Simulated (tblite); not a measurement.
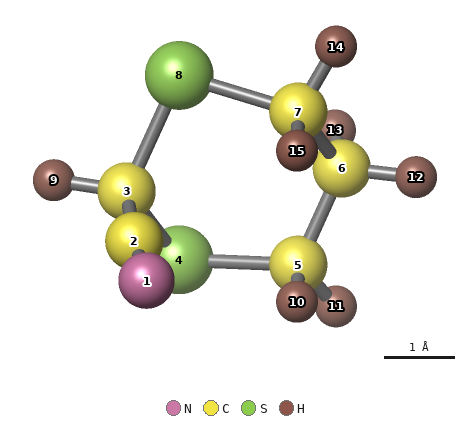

Figure 1. The structure as given in the input (ball-and-stick view, seen at a tilt; atoms are numbered from 1 in the order of the input). Bond lengths as drawn: C–C 1.43 to 1.52 Å, C–H 1.09 Å, C–N 1.14 Å and C–S 1.82 to 1.83 Å.

**Molecular dynamics, with input and output: C₅H₇NS₂ (part 1 of 2)**

- system: C₅H₇NS₂, SMILES N#CC1SCCCS1
- method: GFN2-xTB Langevin dynamics, gas phase (tblite 0.8.0)

## Output
```
t/fs     T/K      E/eV
    0.0   239.3   -643.38490
   25.0    92.5   -642.94565
   50.0   247.4   -643.11318
   75.0   248.4   -643.12983
  100.0   229.4   -643.09019
  125.0   151.9   -643.03492
  150.0   282.8   -643.06357
  175.0   211.8   -642.97807
  200.0   195.2   -642.88869
  225.0   205.7   -642.84004
  250.0   208.3   -642.98807
  275.0   196.6   -643.06503
  300.0   228.7   -642.95620
  325.0   342.5   -643.12679
  350.0   285.0   -643.06983
  375.0   225.1   -642.91341
  400.0   335.9   -642.99886
  425.0   279.7   -642.82839
  450.0   336.6   -642.91893
  475.0   282.6   -642.66753
  500.0   346.3   -642.71506
  525.0   371.2   -642.80364
  550.0   359.8   -642.75018
  575.0   379.2   -642.83801
  600.0   290.1   -642.65411
  625.0   357.9   -642.87957
  650.0   271.4   -642.78806
  675.0   290.2   -642.85600
  700.0   356.1   -642.90109
  725.0   350.1   -642.97734
  750.0   384.1   -642.81606
  775.0   407.2   -642.95840
  800.0   318.9   -642.87148
  825.0   306.3   -642.84087
  850.0   295.9   -642.93293
  875.0   346.1   -643.00965
  900.0   313.8   -642.98422
  925.0   220.3   -642.76487
  950.0   408.1   -642.92591
  975.0   326.5   -642.85691
 1000.0   362.4   -642.80482
```

## Trajectory as extended XYZ (Å, eV, eV/Å), 31 of the 41 frames kept, from step=0 to step=40
```
15
Properties=species:S:1:pos:R:3:forces:R:3 step=0 time_fs=0.0 energy=-643.38490 temperature=239.3
N     2.4399    0.9088   -1.3743   -0.0037  -0.0040   0.0053
C     2.1159    0.2675   -0.4837    0.0045   0.0039  -0.0047
C     1.6088   -0.5101    0.6030    0.0025  -0.0044   0.0006
S     0.5852   -1.8888   -0.0412   -0.0073   0.0037  -0.0051
C    -0.6978   -0.8984   -0.8791   -0.0015   0.0014   0.0041
C    -1.4618   -0.0033    0.0856    0.0042   0.0021  -0.0026
C    -0.6141    1.1418    0.6197    0.0005   0.0010   0.0003
S     0.6857    0.5683    1.7641   -0.0037   0.0056   0.0054
H     2.4138   -0.9672    1.1799    0.0010   0.0032  -0.0022
H    -0.2159   -0.3170   -1.6674   -0.0002  -0.0095  -0.0003
H    -1.3592   -1.6371   -1.3296    0.0026   0.0005  -0.0031
H    -2.3179    0.4220   -0.4455    0.0007  -0.0064   0.0070
H    -1.8371   -0.6002    0.9206   -0.0032   0.0008  -0.0080
H    -1.2172    1.8263    1.2145    0.0038   0.0011   0.0025
H    -0.1328    1.6955   -0.1885   -0.0002   0.0010   0.0010
15
Properties=species:S:1:pos:R:3:forces:R:3 step=1 time_fs=25.0 energy=-642.94565 temperature=92.5
N     2.4676    0.9524   -1.4624   -0.1846  -0.2750   0.2970
C     2.1356    0.2999   -0.5811   -0.2506  -0.6302   1.0795
C     1.6370   -0.4942    0.5591   -0.8552   1.1717  -1.1895
S     0.5420   -1.8574    0.0495    0.2570  -0.3256  -0.4122
C    -0.7170   -0.9479   -0.9151   -0.3010  -0.2604   0.3258
C    -1.4886   -0.0075    0.0215    0.5341   1.8979  -0.5745
C    -0.6007    1.1309    0.6873   -0.6654  -0.7299  -0.7095
S     0.7005    0.5139    1.7776   -0.0996   0.3141   0.2757
H     2.3518   -0.9184    1.2072    1.2607  -0.5342   0.2170
H    -0.2094   -0.4417   -1.7464   -0.3064  -0.1693   0.1627
H    -1.3581   -1.8093   -1.2487    0.3930   1.0555   0.0079
H    -2.3350    0.5088   -0.5049    0.7666  -0.4336   0.2090
H    -1.8987   -0.5945    0.7925   -0.5679  -0.6973   1.0625
H    -1.1409    1.9137    1.2214   -0.4281  -0.6154   0.3148
H    -0.0733    1.6944   -0.0473    0.4472   0.2316  -1.0662
15
Properties=species:S:1:pos:R:3:forces:R:3 step=3 time_fs=75.0 energy=-643.12983 temperature=248.4
N     2.3596    0.8720   -1.4494    0.1440   0.3518  -0.7038
C     1.9968    0.2638   -0.5569    0.2384   0.2951  -0.0125
C     1.5384   -0.4303    0.5680    0.0241  -1.2846   1.1101
S     0.4577   -1.8496    0.0091    0.4790  -0.1315   0.3897
C    -0.8845   -0.9149   -0.7728    0.8286   0.5333   0.6247
C    -1.5680    0.0125    0.2138    0.0577  -0.8497  -0.1240
C    -0.6656    1.1588    0.5740   -0.1381   0.5211   0.4009
S     0.6457    0.6540    1.7447    0.0905   0.1758  -0.4855
H     2.3937   -0.9040    1.1258   -0.7562   0.3648  -0.4271
H    -0.4347   -0.4545   -1.6313    0.0269   0.6097  -0.4441
H    -1.5761   -1.6298   -1.0818   -1.0337  -1.3695  -0.6487
H    -2.4224    0.4496   -0.2689   -0.6584   0.0865  -0.2780
H    -1.9257   -0.6572    1.0337    0.3859   0.9178  -0.1360
H    -1.2454    1.9215    1.0914    0.1047   0.0853   0.2270
H    -0.2753    1.6278   -0.3495    0.2065  -0.3062   0.5075
15
Properties=species:S:1:pos:R:3:forces:R:3 step=4 time_fs=100.0 energy=-643.09019 temperature=229.4
N     2.2729    0.9092   -1.4138    0.1771  -0.2101   0.5783
C     2.0559    0.2859   -0.4717   -0.6477   0.0360  -0.9430
C     1.4756   -0.4892    0.5857    0.5939   0.0651   0.0594
S     0.4036   -1.8481   -0.0474    0.1970   0.5861   0.1389
C    -0.9566   -0.8850   -0.7861   -0.5971   0.2486   0.6452
C    -1.6616    0.0367    0.2881    2.3160  -1.1413  -0.3105
C    -0.7782    1.2430    0.6597    0.6359  -0.8379  -0.7802
S     0.6615    0.7694    1.6939   -0.0911  -0.5252   0.2440
H     2.2955   -1.0158    1.1144   -0.5607   0.3607   0.1675
H    -0.6069   -0.3192   -1.6581    0.0018  -0.1056   0.2853
H    -1.6177   -1.7062   -1.1122   -0.0019   0.5447   0.0517
H    -2.5515    0.3888   -0.1143   -1.6109   0.6584  -0.8181
H    -1.8988   -0.6170    1.1325    0.1763   0.3196   0.1768
H    -1.3236    2.0057    1.1796   -0.1797   0.1776   0.4691
H    -0.3087    1.7022   -0.2266   -0.4088  -0.1767   0.0358
15
Properties=species:S:1:pos:R:3:forces:R:3 step=5 time_fs=125.0 energy=-643.03492 temperature=151.9
N     2.2544    0.9850   -1.3179    0.1728  -0.1089  -0.3274
C     1.9813    0.2377   -0.4978   -0.6500  -0.1872   1.2159
C     1.3986   -0.4861    0.6520    0.2248   0.7597  -2.1374
S     0.3490   -1.8177   -0.0763    0.1584  -0.1689   0.4091
C    -1.0097   -0.8299   -0.7568   -1.0611  -0.7842   0.5727
C    -1.6519    0.0411    0.3502   -0.3409  -0.6202  -1.6885
C    -0.8422    1.2597    0.6802   -0.4803   0.4459   1.1275
S     0.6144    0.8002    1.6602    0.1359  -0.1022   0.5974
H     2.1741   -0.9518    1.2213    0.3185  -0.3238   0.4618
H    -0.6267   -0.1796   -1.5177    0.0920   0.0523  -0.6991
H    -1.7391   -1.6296   -1.1505    1.0287   1.3215   0.4220
H    -2.6393    0.3248   -0.0430    0.1349   0.1343   0.2333
H    -1.7831   -0.5679    1.2242   -0.1512  -0.2239   0.5497
H    -1.4478    1.8320    1.4193    0.4701  -0.0023  -0.4374
H    -0.5456    1.9210   -0.1262   -0.0525  -0.1920  -0.2996
15
Properties=species:S:1:pos:R:3:forces:R:3 step=7 time_fs=175.0 energy=-642.97807 temperature=211.8
N     2.3484    0.8783   -1.4521   -0.6700  -0.6117   1.5556
C     1.9207    0.3863   -0.4938    0.2251   0.4563  -1.5109
C     1.3376   -0.3328    0.5962    0.7842  -0.9712   0.4070
S     0.2535   -1.7749   -0.0914    1.1721   0.4850   0.7152
C    -1.1010   -0.7812   -0.7178    1.6681   1.7412  -0.6114
C    -1.7390    0.1025    0.3341   -1.2425  -0.6613  -0.6904
C    -0.8533    1.2146    0.7540    0.6242   0.8556  -0.0170
S     0.4812    0.6555    1.8397    0.2351  -0.2556  -0.1312
H     2.1854   -0.7597    1.2025   -0.7058  -0.1541  -0.6828
H    -0.6861   -0.1810   -1.5899   -0.4364  -0.3804   0.8922
H    -1.8076   -1.4322   -1.1059   -1.1983  -1.4339  -0.6748
H    -2.6852    0.4152   -0.1744    0.5226   0.3719   0.7019
H    -2.0033   -0.5115    1.1969   -0.1075  -0.0095   0.0570
H    -1.3024    1.9478    1.4069   -0.5992   0.3762  -0.2440
H    -0.3616    1.6740   -0.1165   -0.2717   0.1916   0.2336
15
Properties=species:S:1:pos:R:3:forces:R:3 step=8 time_fs=200.0 energy=-642.88869 temperature=195.2
N     2.3122    0.8403   -1.4960   -0.6982  -0.3655   0.6070
C     1.8186    0.3104   -0.5997    1.1142   1.1447  -0.8806
C     1.3627   -0.4229    0.5121   -0.0451   0.8743   1.4296
S     0.3140   -1.6928   -0.0311   -1.6046  -1.4619  -0.7797
C    -1.1741   -0.7938   -0.7240    1.6415   0.7835  -0.8023
C    -1.8085    0.1774    0.2642    0.3638  -1.0057   0.6564
C    -0.8763    1.2792    0.7941    0.4767  -0.8702  -0.4802
S     0.4371    0.5679    1.8805    0.6328  -0.0506  -1.1294
H     2.2096   -0.9112    1.0049   -0.0324   0.1523   0.1327
H    -0.8475   -0.3025   -1.6870   -0.0892  -0.1424   0.9879
H    -1.7676   -1.6276   -1.0381   -0.7074  -0.2725   0.2119
H    -2.6654    0.5898   -0.2019   -0.7692   0.7889  -0.6578
H    -2.2236   -0.4417    1.0712    0.3330   0.1957   0.2779
H    -1.3331    1.9361    1.5260   -0.3945   0.2629  -0.4715
H    -0.4137    1.7855   -0.0868   -0.2215  -0.0335   0.8981
15
Properties=species:S:1:pos:R:3:forces:R:3 step=9 time_fs=225.0 energy=-642.84004 temperature=205.7
N     2.1684    0.8473   -1.6054    0.2549   0.4289  -0.6880
C     1.8819    0.3531   -0.6222   -0.8475  -0.8329   1.7115
C     1.3987   -0.3426    0.5637   -1.0979  -0.2861  -1.4554
S     0.2253   -1.7600   -0.0231    0.8910   0.5979   0.1331
C    -1.0817   -0.6927   -0.7092    0.7262  -2.1886  -2.3793
C    -1.7846    0.1725    0.2414   -1.3610   0.5192   0.6006
C    -0.8655    1.2330    0.8041    0.9661   0.0148  -1.0467
S     0.4547    0.4981    1.8233   -0.0036   0.8699   0.3374
H     2.1666   -0.7911    1.1269    1.1170  -0.7365   0.3234
H    -0.6275   -0.1323   -1.5452    0.0984   0.2076   0.4409
H    -1.6616   -1.4823   -1.2954   -0.0571   0.9395   1.1088
H    -2.5393    0.6715   -0.3514   -0.4600   0.4765  -0.2026
H    -2.3601   -0.3577    1.0122    0.5330  -0.1496   0.0626
H    -1.3410    1.9348    1.4758   -0.1719   0.2024  -0.2278
H    -0.3497    1.7093   -0.0963   -0.5877  -0.0632   1.2814
15
Properties=species:S:1:pos:R:3:forces:R:3 step=11 time_fs=275.0 energy=-643.06503 temperature=196.6
N     1.7985    0.7808   -1.5829   -0.0624  -0.5209   0.6448
C     1.6198    0.1818   -0.6146    0.7754   1.3052  -0.8062
C     1.2547   -0.4823    0.5756    0.1476  -0.7017   0.1872
S     0.2093   -1.8256   -0.1021   -0.1322  -0.5876   0.4548
C    -1.0154   -0.7161   -0.8198   -0.3425  -0.1851   0.9426
C    -1.7370    0.0876    0.3069    0.8002   0.0905  -1.5561
C    -0.8367    1.2173    0.8187   -1.3220   0.0135   0.5675
S     0.5024    0.5859    1.8312    0.1892  -0.0784   0.3804
H     2.0545   -1.0172    1.0792    0.3403   0.1557  -0.0142
H    -0.4733   -0.1987   -1.5881   -0.0256   1.0062  -0.0935
H    -1.6704   -1.3646   -1.3504   -0.9269  -0.5769  -0.1942
H    -2.6148    0.5363   -0.1604   -0.1227   0.0184   0.1383
H    -2.0454   -0.5824    1.1130    0.1434   0.0962  -0.1284
H    -1.4807    1.8500    1.4567    0.5232  -0.1097  -0.0138
H    -0.4043    1.8402    0.0542    0.0150   0.0745  -0.5093
15
Properties=species:S:1:pos:R:3:forces:R:3 step=12 time_fs=300.0 energy=-642.95620 temperature=228.7
N     1.7940    0.8037   -1.5703    0.0038   0.2510   0.3561
C     1.6373    0.3108   -0.5457    0.3514  -0.0680  -0.9453
C     1.3255   -0.5063    0.5665   -0.5097   0.2431   0.2793
S     0.2765   -1.8569   -0.1123   -0.5071   0.1659  -0.2531
C    -1.0826   -0.8153   -0.8903    1.5321   0.1412   1.2229
C    -1.7182   -0.0097    0.2758   -0.2490  -0.3249  -1.4226
C    -0.9494    1.1384    0.8514    0.3679   0.3223   1.4700
S     0.5442    0.5688    1.8776   -0.7979  -0.1070  -0.6196
H     2.2037   -1.0031    0.9719   -0.0258   0.1147   0.2342
H    -0.5734   -0.2275   -1.6912   -0.6208  -0.2024   0.7016
H    -1.7932   -1.5093   -1.3050   -0.0890  -0.1927  -0.0890
H    -2.5313    0.4746   -0.2570   -0.7875   0.0099   0.3185
H    -2.0744   -0.6854    1.0785    0.1714   0.3193  -0.5690
H    -1.6576    1.7176    1.5092    0.9637  -0.6462  -0.1402
H    -0.5625    1.8576    0.1496    0.1966  -0.0260  -0.5440
15
Properties=species:S:1:pos:R:3:forces:R:3 step=13 time_fs=325.0 energy=-643.12679 temperature=342.5
N     1.8313    1.0215   -1.5008    0.2168   0.1892  -0.2899
C     1.7244    0.3674   -0.5693   -0.3752   0.6290  -0.6465
C     1.3746   -0.4160    0.5405    0.5351  -0.8733   0.4160
S     0.3427   -1.8409   -0.0478    0.8908  -0.5605   0.3355
C    -1.0431   -0.9831   -0.7792   -0.7185  -0.2905  -0.5952
C    -1.7959   -0.1562    0.2641    0.0371  -0.3700  -0.2310
C    -0.9659    0.9287    0.8871    0.1212   0.9956  -0.6312
S     0.4921    0.4977    1.8219    0.4573  -0.2783   0.6269
H     2.3252   -0.7898    0.9696   -0.5989  -0.2167   0.0874
H    -0.6672   -0.4144   -1.6696   -0.5230  -0.3026   0.7488
H    -1.7192   -1.8304   -1.0947    0.6881   0.8618  -0.0157
H    -2.6316    0.3293   -0.2538   -0.0731  -0.1554   0.2673
H    -2.1490   -0.8164    1.0713   -0.0754   0.0668  -0.3652
H    -1.5358    1.4783    1.6020   -0.6716   0.3451   0.6292
H    -0.6506    1.6684    0.1493    0.0891  -0.0403  -0.3365
15
Properties=species:S:1:pos:R:3:forces:R:3 step=15 time_fs=375.0 energy=-642.91341 temperature=225.1
N     1.8745    1.4263   -1.1677   -0.5567  -1.0565   0.4150
C     1.5973    0.5153   -0.5169    0.7852   0.3794   0.2374
C     1.3811   -0.4683    0.5428   -0.4216   0.5396  -1.0543
S     0.5115   -1.9941    0.0397    1.0912  -0.7126   0.1607
C    -0.8516   -1.1323   -0.6802   -0.2607   0.6302  -0.0190
C    -1.7146   -0.4541    0.3296   -1.6639   1.8185  -0.3841
C    -1.0978    0.8187    0.9065   -0.9049   0.0147   0.8008
S     0.3850    0.3716    1.7894    0.6257   0.5788   1.6302
H     2.3111   -0.7243    1.0253    0.3075  -0.1417   0.0550
H    -0.4483   -0.4041   -1.3488    0.3374   0.5756  -0.7665
H    -1.4361   -1.8126   -1.2350   -0.5489  -1.0090  -0.6428
H    -2.6435   -0.0751   -0.1570    0.2985  -0.3939  -0.1108
H    -2.0530   -1.1471    1.0569   -0.0135  -0.5823   1.0294
H    -1.7638    1.3577    1.6852    0.9510  -0.9285  -1.2441
H    -0.8391    1.4993    0.1048   -0.0265   0.2877  -0.1069
15
Properties=species:S:1:pos:R:3:forces:R:3 step=16 time_fs=400.0 energy=-642.99886 temperature=335.9
N     1.7904    1.4403   -1.1152    0.1213  -0.8352   0.2504
C     1.6812    0.5098   -0.4464   -0.7495   0.6013   0.0339
C     1.3325   -0.4540    0.5714    0.8584  -0.2520  -0.0952
S     0.6031   -2.0501    0.0439   -0.9670   1.2244  -0.6545
C    -0.9170   -1.1951   -0.6676    0.1075  -0.6027  -0.5124
C    -1.7946   -0.5127    0.3415    0.1257  -0.5450   0.9620
C    -1.1987    0.7512    0.9202    0.1373  -0.3036   1.1812
S     0.3604    0.3226    1.8894   -0.8991   0.5565  -0.0875
H     2.2608   -0.7589    1.0545    0.2029   0.0240   0.2240
H    -0.6262   -0.4428   -1.3974    0.4357  -0.2799  -0.2608
H    -1.4341   -2.0272   -1.1515   -0.0470   0.2019  -0.0612
H    -2.7861   -0.2696    0.0008   -0.3124   0.1268  -0.8612
H    -1.9907   -1.2410    1.1296    0.1585   0.0080   0.4672
H    -1.9578    1.1479    1.6509    1.1223   0.0217  -0.6136
H    -0.8668    1.4747    0.1793   -0.2945   0.0537   0.0277
15
Properties=species:S:1:pos:R:3:forces:R:3 step=17 time_fs=425.0 energy=-642.82839 temperature=279.7
N     1.7001    1.3312   -1.0644   -0.0215   0.6705  -0.7008
C     1.5762    0.5263   -0.2672    0.5838   0.7913  -0.9068
C     1.4008   -0.4285    0.7003   -0.9869  -1.6750   1.5075
S     0.6269   -1.9670   -0.0605    0.1771   0.6572   0.4588
C    -0.9624   -1.3432   -0.6583   -1.9323  -0.9938  -0.0094
C    -1.8582   -0.6367    0.4023    0.2993  -1.1933   1.0015
C    -1.1311    0.5944    0.9511    0.0680  -0.6650  -0.6058
S     0.2943    0.3611    2.0069    0.9042  -0.8793  -0.1135
H     2.3180   -0.7953    1.1655   -0.1245   0.1762   0.0504
H    -0.8918   -0.6189   -1.4554    0.5542  -0.1031  -0.5224
H    -1.4087   -2.3441   -1.0571    0.3746   1.7648   0.5741
H    -2.8194   -0.2058    0.0742    0.4389  -0.6034  -0.6922
H    -2.1519   -1.3741    1.2225    0.6480   0.8691  -0.7353
H    -1.8163    1.0687    1.5872   -0.9095   1.0394   0.8617
H    -0.8281    1.2508    0.1406   -0.0735   0.1444  -0.1679
15
Properties=species:S:1:pos:R:3:forces:R:3 step=19 time_fs=475.0 energy=-642.66753 temperature=282.6
N     1.5641    1.4585   -1.1426   -0.0182   0.7475  -0.7080
C     1.5119    0.7167   -0.2862    0.0478  -2.5881   2.5837
C     1.3547   -0.3600    0.7631   -1.3497   1.1706  -1.1767
S     0.6769   -1.8670   -0.1865   -0.0276   0.9129   0.4982
C    -0.9949   -1.2450   -0.6105   -0.1881   0.9437   0.7783
C    -1.7363   -0.7881    0.6517   -0.8288   1.4939  -0.6623
C    -1.2628    0.5664    1.1247    0.1618   1.0657   0.4032
S     0.1842    0.2954    2.1392    1.7253  -0.3828  -0.4954
H     2.2212   -0.7074    1.3156    0.1490   0.2540  -0.4004
H    -0.9833   -0.5592   -1.4554    0.3849   0.5702   0.3394
H    -1.6178   -2.0098   -0.9373   -0.4247  -2.1237  -0.7988
H    -2.8324   -0.6720    0.5583    0.3222  -0.4157  -0.6900
H    -1.5815   -1.5214    1.4027    0.2120  -0.6768   0.8017
H    -1.9347    1.1470    1.8044    0.1443  -0.6961  -0.5926
H    -0.9543    1.2431    0.3091   -0.3102  -0.2754   0.1196
15
Properties=species:S:1:pos:R:3:forces:R:3 step=20 time_fs=500.0 energy=-642.71506 temperature=346.3
N     1.4900    1.5660   -1.1025   -0.0445   0.4070  -0.4085
C     1.3232    0.7430   -0.3313   -0.1571   0.4813  -0.3339
C     1.1672   -0.2765    0.6330    1.7501   0.0612   0.4378
S     0.6831   -1.8035   -0.1315   -0.3805  -1.3104  -0.2438
C    -0.9292   -1.2060   -0.5654   -1.8135   1.5895  -1.2443
C    -1.8072   -0.8368    0.6277   -0.0608   2.2352  -0.0224
C    -1.3960    0.5457    1.2245    0.4966  -0.5701   1.6850
S     0.2654    0.3313    2.0822   -0.5789   0.0533  -0.5238
H     2.2251   -0.4899    0.9003   -0.3433   0.0457   0.5609
H    -0.7832   -0.3098   -1.2340    0.1093  -0.3678   0.6826
H    -1.6237   -1.7794   -1.1789    0.9018  -1.1085  -0.1041
H    -2.8520   -0.7172    0.2709    0.4803  -0.2762   0.3405
H    -1.7145   -1.5793    1.3984   -0.1924  -0.3356   0.2977
H    -1.9368    0.8564    2.1466   -0.3454  -0.4780  -0.7440
H    -1.3786    1.4235    0.5818    0.1782  -0.4264  -0.3796
15
Properties=species:S:1:pos:R:3:forces:R:3 step=21 time_fs=525.0 energy=-642.80364 temperature=371.2
N     1.3244    1.7361   -1.0349   -0.3036  -0.4134  -0.0849
C     1.2701    0.7968   -0.3748    0.2874   2.2350  -1.3527
C     1.3318   -0.1806    0.5951   -0.8572  -1.5092   0.4897
S     0.6358   -1.7753   -0.0614   -0.0751   0.1329  -0.3833
C    -1.0037   -1.1377   -0.6088   -0.1982  -0.0680  -0.4595
C    -1.8715   -0.8677    0.5849    0.0416   1.0136   1.4503
C    -1.3875    0.3758    1.4085    0.2300  -0.0722  -1.0144
S     0.3000    0.3785    2.0302    1.4686  -0.6656   0.6332
H     2.3884   -0.3285    0.8088   -0.1275  -0.2778   0.6391
H    -0.9105   -0.2500   -1.2504    0.3457  -0.1306   0.2334
H    -1.5426   -1.8858   -1.2078    0.7046  -0.1818   0.0836
H    -2.8960   -0.6593    0.2143    0.4103  -0.1940   0.5232
H    -1.8262   -1.7462    1.2768   -0.3408   0.6123  -0.5681
H    -1.8715    0.5195    2.3464   -0.9448  -0.2635   0.6123
H    -1.3996    1.3534    0.9282   -0.6411  -0.2176  -0.8020
```

Run time: the tblite run behind this (15 atoms in its input) needed 48 s on one thread of Intel Xeon at 2.5 GHz, with a peak memory of 0.18 GiB. The host was shared, so the time is rough.
